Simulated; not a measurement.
A series of calculations on Si$_{2}$H$_{2}$O

### Relaxation

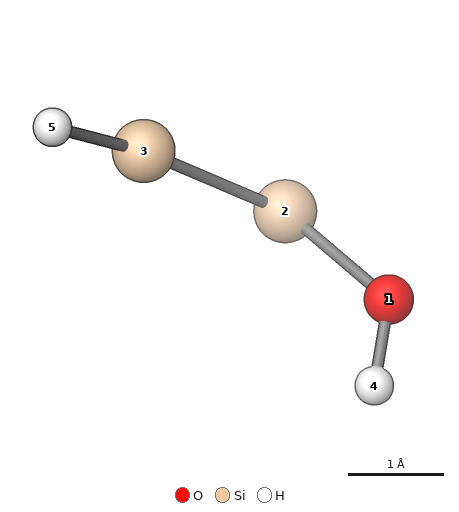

This is the input geometry for a relaxation of Si2H2O. The picture is a ball-and-stick view, seen from a free direction.

The run was meant to prepare an end point of a later path (torsion) calculation, from a guessed geometry; whether the relaxed structure still is that end point isn't judged here.

Computed with RKS PBE0-D4/def2-SVP.

Input file:
```yaml
crystal:
  periodic: [false, false, false]
  atoms:
    - { symbol: O, position_ang: [-1.64645, -0.01002, -0.17229] }
    - { symbol: Si, position_ang: [-0.48207, -1.19755, 0.06332] }
    - { symbol: Si, position_ang: [1.35792, -0.09993, 0.46616] }
    - { symbol: H, position_ang: [-1.75387, 0.47069, -0.98615] }
    - { symbol: H, position_ang: [2.52446, 0.83681, 0.62897] }
basis:
  gaussian: { orbitals: def2-SVP }
hamiltonian:
  xc: pbe0
  dispersion: d4
relax:
  f_tol: 0.015
  max_steps: 40
```

Launched with:
```bash
dft run input.yaml --threads 1 --pin off --max-ram 2048MiB --backend cpu --events-out ev --progress --plain --runs-dir out
```

**Predict the outcome.**

H5 moves most after the best rigid fit: 1.32 Å. By element the largest moves are H 1.32 Å, Si 0.96 Å, O 0.77 Å. Some distances before and after: Si2–H5 3.674 → 1.739 Å, Si3–H5 1.505 → 1.669 Å, Si2–Si3 2.180 → 2.106 Å, O1–Si2 1.680 → 1.651 Å. Among the angles between lasting bonds that change: Si2–Si3–H5 171.0° → 53.4°, O1–Si2–Si3 104.8° → 165.9°, Si2–O1–H4 123.7° → 117.1°. Among other motions, groups turn about O1–Si2 by about 160°. Over 20 accepted moves (22 points after the start) the energy falls by 1.470 eV. The largest force component goes from 1.5 to 0.0044 eV/Å. The line search rejected the trial steps at points 7, 20 of the run, counted from 0.

The structure at the end:

```xyz
5

O    -1.2798   -0.0780   -0.8408
Si   -0.0011   -0.4847    0.1214
Si    1.8214   -0.5561    1.1750
H    -1.9192    0.5490   -0.4810
H     1.3787    0.5698    0.0255
```

After the run, drawn alike:

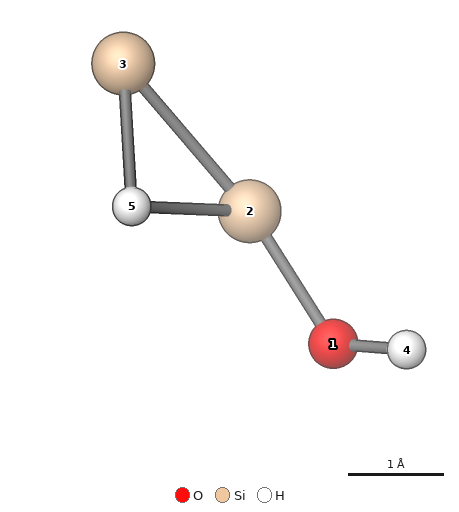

### Relaxation

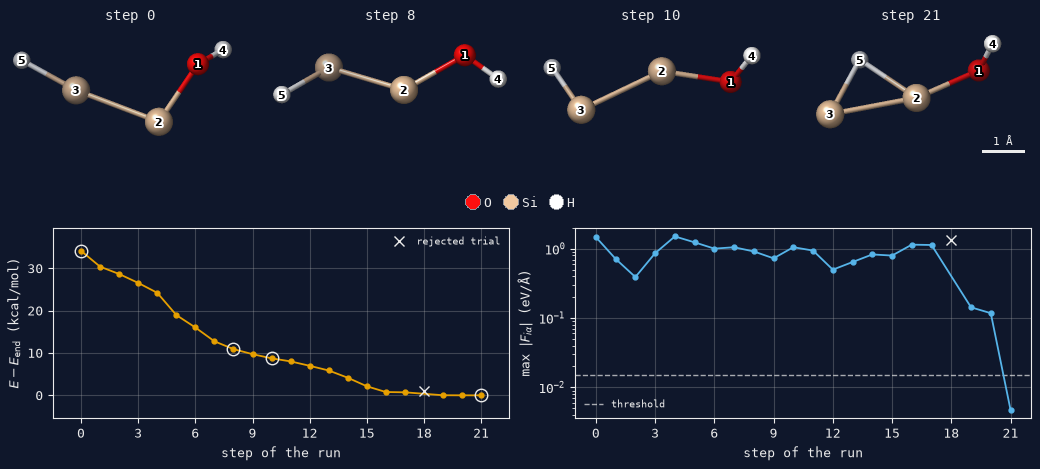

Frames of a relaxation of Si2H2O, marked on the history of the run. The picture is a ball-and-stick view, seen at a tilt.

The run was meant to prepare an end point of a later path (torsion) calculation, from a guessed geometry; whether the relaxed structure still is that end point isn't judged here.

All numbers below come from an electronic-structure code, RKS PBE0-D4/def2-SVP. Set-up: no spin polarisation; force threshold 0.015 eV/Å; at most 40 steps.

Question: Describe the path.

Answer: Over 20 accepted moves (21 points after the start) the energy falls by 34.1 kcal/mol. Largest force component: 1.5 eV/Å at the start, 0.0047 eV/Å at the end. The line search rejected the trial step at point 18 of the run, counted from 0. H5 moves most after the best rigid fit: 1.39 Å. By element the largest moves are H 1.39 Å, Si 0.97 Å, O 0.76 Å. Near-neighbour distances that change, for instance: Si2–H5 3.674 → 1.740 Å, Si3–H5 1.505 → 1.669 Å, Si2–Si3 2.180 → 2.107 Å, O1–Si2 1.680 → 1.651 Å. Among the angles between lasting bonds that change: Si2–Si3–H5 171.0° → 53.4°, O1–Si2–Si3 104.8° → 166.0°, Si2–O1–H4 123.7° → 117.1°. Among other motions, groups turn about O1–Si2 by about 180°. From step 0 to 8: H5 moves most (0.96 Å), energy −23.2 kcal/mol. From step 8 to 10: Si and H atoms move most (0.24 Å), energy −2.18 kcal/mol. From step 10 to 21: H5 moves most (1.17 Å), energy −8.75 kcal/mol.

```
step  E − E(0), kcal/mol  largest force component, eV/Å      note
   0                0.00                         1.4746          
   1               -3.73                         0.7144          
   2               -5.47                         0.3909          
   3               -7.57                         0.8633          
   4               -9.91                         1.5082          
   5              -15.16                         1.2384          
   6              -18.11                         1.0053          
   7              -21.37                         1.0524          
   8              -23.22                         0.9148          
   9              -24.41                         0.7279          
  10              -25.40                         1.0539          
  11              -26.12                         0.9417          
  12              -27.16                         0.4995          
  13              -28.27                         0.6436          
  14              -29.98                         0.8287          
  15              -32.00                         0.7980          
  16              -33.36                         1.1465          
  17              -33.43                         1.1343          
  18              -33.12                         1.3353  rejected
  19              -34.12                         0.1429          
  20              -34.14                         0.1177          
  21              -34.15                         0.0047
```

### Path

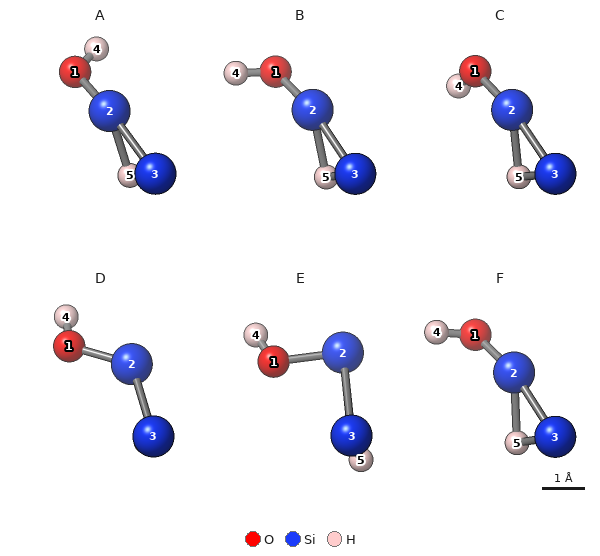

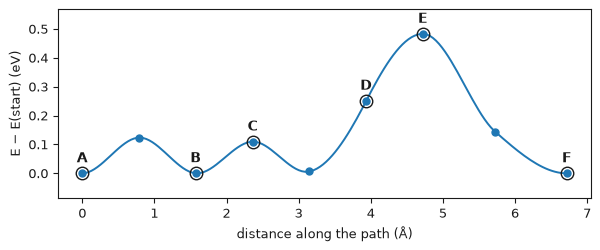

A nudged-elastic-band calculation for Si₂H₂O. Images are numbered from 0 (start) to 8 (end). Frames A to F are images 0, 2, 3, 5, 6, 8. Style: ball-and-stick. Shown from a free direction.

Method: RKS PBE0-D4/def2-SVP. Run with 7 movable images; climbing image; force threshold 0.03 eV/Å; iteration limit 60; starting path through a guess of the saddle point.

Question: Describe the mechanism and the energy profile.

Answer: The path has more than one stage, and so few images may leave a stage unresolved. No bond forms or breaks between the ends. Bond angles that change up to the highest image, for instance: O1–Si2–Si3 165.9° → 91.0°, Si2–Si3–H5 53.4° → 80.0°. The barrier is about 0.48 eV in both directions, with image 6 at the top; the ends have the same energy. The profile has 3 maxima (images 1, 3, 6) with a dip at image 2, 4 (0.00 eV, +0.01 eV), so the process runs in steps. The band converged in 42 iterations. The largest component of the band force went from 14 to 0.028 eV/Å. The climbing image converged on the top of the path. Its vibrational analysis gives one imaginary mode (103i cm⁻¹), as a transition state must have.

The run took about 6 core-minutes on a shared host.
